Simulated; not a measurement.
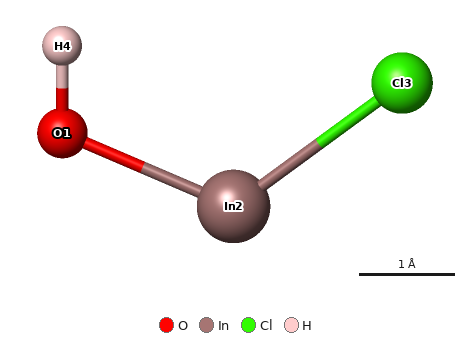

Figure 1. The input geometry (ball-and-stick view, seen at a tilt; atoms are numbered from 1 in the order of the input). Sticks mark near contacts.

Run report: InHClO, geometry relaxation

System: InHClO, multiplicity 2.
Method: B3LYP/def2-SVP, UKS, core potentials def2-SVP.

Figures and captions count atoms from 1; the log counts them from 0 in places.

### The input
```yaml
crystal:
  periodic: [false, false, false]
  atoms:
    - {symbol: O, position_ang: [-0.347800, 1.510200, -0.137200]}
    - {symbol: In, position_ang: [-0.087900, -0.432900, -0.100800]}
    - {symbol: Cl, position_ang: [1.722600, -1.320600, 1.019900]}
    - {symbol: H, position_ang: [0.343600, 1.971200, 0.347200]}
basis:
  gaussian: {orbitals: def2-SVP}
total_charge: 0
hamiltonian: {xc: {name: B3LYP}}
magnetization: {spin_polarized: true, initial_magnetization: 1}
relax: {}
```

Run as:
```bash
dft run in.yaml --threads 1 --pin off --max-ram 3480MiB --events-out events.jsonl --progress --plain --runs-dir runs
```

### Log
```
The last accepted step is kept in runs//last_step.txt (removed where the run ends without a failure and the disk answers)
Functional definition: B3LYP
  name "B3LYP"
  parameter a0 = 0.2
  parameter ax = 0.72
  parameter ac = 0.81
  exchange = (1 - a0 - ax)*slater_x + ax*b88_x + a0*exact_x
  correlation = (1 - ac)*vwn_rpa_c + ac*lyp_c
731 factors; integrals over basis functions are off by at most 1.9e-4 eV
mean field evaluation 1: about -19750.4242 eV, gradient 4.1e1 eV
mean field evaluation 2: about -19661.4123 eV, gradient 1.2e2 eV
mean field evaluation 4: about -19756.6486 eV, gradient 1.1e1 eV
mean field evaluation 8: about -19757.2734 eV, gradient 1.4e-1 eV
mean field evaluation 16: about -19757.2735 eV, gradient 5.8e-5 eV
mean field -19757.27348044 eV, -726.0664084452 hartree, gradient 5.8e-5 eV, S^2 0.752512; 0 other end points of the search recorded, 0 dependent functions left out
the calculation of the forces begins
reference -19757.27369189 eV, -726.0664162159 hartree; 24, 23 occupied and 39, 40 virtual orbitals, 731 factors
relax step   1: F+E_penalty+E_count = -19757.27348044 eV  Δ(F+E_penalty+E_count) = +0.000e0 eV  max|allowed force component| = 1.207e0 eV/Å  Δτ_max = 0.0000 Å  (27 SCF iters, accepted)
these checks for a lower state are left out or cut short: starts, cluster_reference, orbital_swaps, neighbouring_geometries, increment
731 factors; integrals over basis functions are off by at most 1.8e-4 eV
mean field -19757.40251770 eV, -726.0711504770 hartree, gradient 2.5e-5 eV, S^2 0.753509; 0 other end points of the search recorded, 0 dependent functions left out
the calculation of the forces begins
reference -19757.40273068 eV, -726.0711583039 hartree; 24, 23 occupied and 39, 40 virtual orbitals, 731 factors
relax step   2: F+E_penalty+E_count = -19757.40251770 eV  Δ(F+E_penalty+E_count) = -1.290e-1 eV  max|allowed force component| = 2.390e-1 eV/Å  Δτ_max = 0.0854 Å  (32 SCF iters, accepted)
these checks for a lower state are left out or cut short: starts, cluster_reference, orbital_swaps, neighbouring_geometries, increment
731 factors; integrals over basis functions are off by at most 1.8e-4 eV
mean field -19757.40690457 eV, -726.0713116914 hartree, gradient 1.0e-5 eV, S^2 0.753752; 0 other end points of the search recorded, 0 dependent functions left out
the calculation of the forces begins
reference -19757.40711768 eV, -726.0713195231 hartree; 24, 23 occupied and 39, 40 virtual orbitals, 731 factors
relax step   3: F+E_penalty+E_count = -19757.40690457 eV  Δ(F+E_penalty+E_count) = -4.387e-3 eV  max|allowed force component| = 8.586e-2 eV/Å  Δτ_max = 0.0163 Å  (30 SCF iters, accepted)
these checks for a lower state are left out or cut short: starts, cluster_reference, orbital_swaps, neighbouring_geometries, increment
731 factors; integrals over basis functions are off by at most 2.0e-4 eV
mean field evaluation 32: about -19757.4064 eV, gradient 3.4e-3 eV
mean field -19757.40776492 eV, -726.0713433089 hartree, gradient 7.3e-6 eV, S^2 0.753874; 0 other end points of the search recorded, 0 dependent functions left out
the calculation of the forces begins
reference -19757.40797802 eV, -726.0713511400 hartree; 24, 23 occupied and 39, 40 virtual orbitals, 731 factors
relax step   4: F+E_penalty+E_count = -19757.40776492 eV  Δ(F+E_penalty+E_count) = -8.604e-4 eV  max|allowed force component| = 1.795e-2 eV/Å  Δτ_max = 0.0189 Å  (30 SCF iters, accepted)
these checks for a lower state are left out or cut short: starts, cluster_reference, orbital_swaps, neighbouring_geometries, increment
731 factors; integrals over basis functions are off by at most 2.0e-4 eV
mean field -19757.40779825 eV, -726.0713445336 hartree, gradient 2.4e-5 eV, S^2 0.753863; 0 other end points of the search recorded, 0 dependent functions left out
the calculation of the forces begins
reference -19757.40801132 eV, -726.0713523639 hartree; 24, 23 occupied and 39, 40 virtual orbitals, 731 factors
relax step   5: F+E_penalty+E_count = -19757.40779825 eV  Δ(F+E_penalty+E_count) = -3.332e-5 eV  max|allowed force component| = 4.726e-3 eV/Å  Δτ_max = 0.0050 Å  (24 SCF iters, accepted)
```

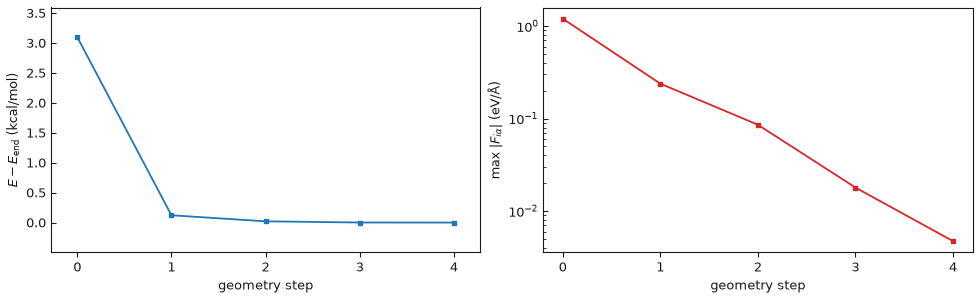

Figure 2. Progress of the relaxation, step by step (the first geometry is step 0 here and step 1 in the log).

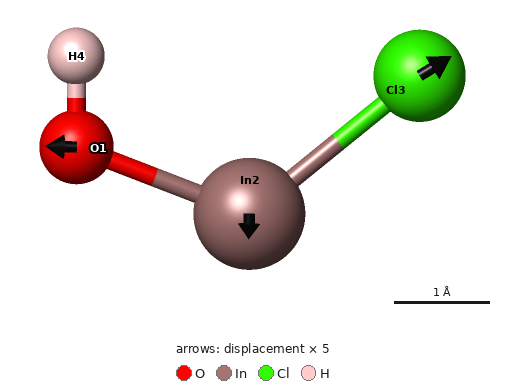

Figure 3. The starting structure with the displacements as black arrows, magnified 5 times (ball-and-stick view, seen on its broad side). The two geometries are laid on each other by the best rigid fit. After 4 geometry steps the energy has fallen by 3.10 kcal/mol. Largest force component: 1.2 eV/Å at the start, 0.0047 eV/Å at the end. Cl3 moves most after the best rigid fit: 0.079 Å. By element the largest moves are Cl 0.079 Å, O 0.067 Å, In 0.054 Å, H 0.011 Å. Distances before and after: In2–Cl3 2.307 → 2.421 Å, O1–In2 1.961 → 2.042 Å, O1–H4 0.962 → 0.972 Å. Among the angles that change: In2–O1–H4 111.7° → 108.6°. (Atoms are counted from 1 in the order of the input.)

```
731 factors; integrals over basis functions are off by at most 2.0e-4 eV
mean field -19757.40779825 eV, -726.0713445336 hartree, gradient 2.4e-5 eV, S^2 0.753863; 1 other end points of the search recorded, 0 dependent functions left out
the calculation of the forces begins
reference -19757.40801132 eV, -726.0713523639 hartree; 24, 23 occupied and 39, 40 virtual orbitals, 731 factors
Total energy: -19757.40801132 eV, -726.0713523639 hartree
Atom 0 at    -0.374783     1.569924    -0.150289 Å, force     0.002807    -0.002837     0.001697 eV/Å
Atom 1 at    -0.127486    -0.457262    -0.128563 Å, force    -0.001217     0.004726    -0.000503 eV/Å
Atom 2 at     1.781121    -1.360586     1.055481 Å, force     0.000322     0.000666     0.000274 eV/Å
Atom 3 at     0.351648     1.975824     0.352471 Å, force    -0.001912    -0.002555    -0.001468 eV/Å
Dipole moment:    -0.201262    -0.043482    -0.134302 e Å
```

### Trajectory as extended XYZ (Å, eV, eV/Å), 5 frames, from step=1 to step=5
```
4
Properties=species:S:1:pos:R:3:forces:R:3 step=1 energy=-19757.27348
O    -0.3478    1.5102   -0.1372   -0.4705   1.2067  -0.2247
In   -0.0879   -0.4329   -0.1008   -1.0025  -0.9161  -0.7173
Cl    1.7226   -1.3206    1.0199    1.1593  -0.5439   0.7194
H     0.3436    1.9712    0.3472    0.3137   0.2533   0.2226
4
Properties=species:S:1:pos:R:3:forces:R:3 step=2 energy=-19757.40252
O    -0.3629    1.5516   -0.1440   -0.1962   0.2390  -0.1117
In   -0.1235   -0.4563   -0.1258    0.0584  -0.2036   0.0241
Cl    1.7793   -1.3750    1.0532    0.0097  -0.0096   0.0057
H     0.3376    2.0076    0.3457    0.1281  -0.0258   0.0819
4
Properties=species:S:1:pos:R:3:forces:R:3 step=3 energy=-19757.40690
O    -0.3720    1.5642   -0.1490   -0.0591   0.0859  -0.0326
In   -0.1229   -0.4559   -0.1254    0.0405  -0.0684   0.0217
Cl    1.7830   -1.3759    1.0556   -0.0181   0.0116  -0.0110
H     0.3424    1.9955    0.3479    0.0367  -0.0291   0.0219
4
Properties=species:S:1:pos:R:3:forces:R:3 step=4 energy=-19757.40776
O    -0.3762    1.5708   -0.1512    0.0180   0.0028   0.0120
In   -0.1253   -0.4559   -0.1270   -0.0004  -0.0030  -0.0005
Cl    1.7821   -1.3654    1.0558   -0.0045   0.0064  -0.0025
H     0.3498    1.9784    0.3515   -0.0131  -0.0061  -0.0091
4
Properties=species:S:1:pos:R:3:forces:R:3 step=5 energy=-19757.40780
O    -0.3748    1.5699   -0.1503    0.0028  -0.0028   0.0017
In   -0.1275   -0.4573   -0.1286   -0.0012   0.0047  -0.0005
Cl    1.7811   -1.3606    1.0555    0.0003   0.0007   0.0003
H     0.3516    1.9758    0.3525   -0.0019  -0.0026  -0.0015
```

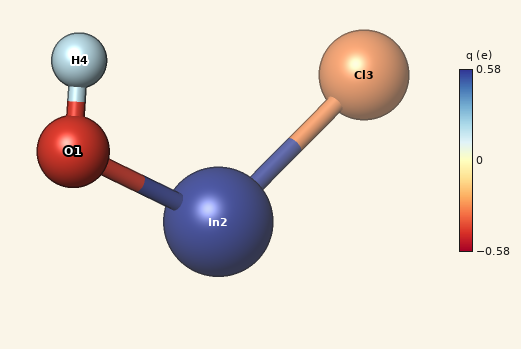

Figure 4. Mulliken charges, as the colour of each atom (ball-and-stick view, seen at a tilt; atoms are numbered from 1 in the order of the input). By element: O −0.45, In +0.55, Cl −0.29 and H +0.18 e.

### Key numbers

```csv
quantity,value
outcome,converged
total energy,−726.071352 hartree
basis functions,63
largest force,0.005 eV/Å
⟨S²⟩,0.754
SCF solution under orbital rotations,stable
dipole moment,1.18 D
hardware,"1 thread of Arm Neoverse V1, 24 GiB of memory available, shared host"
wall time,23 s
peak memory,0.17 GiB
```
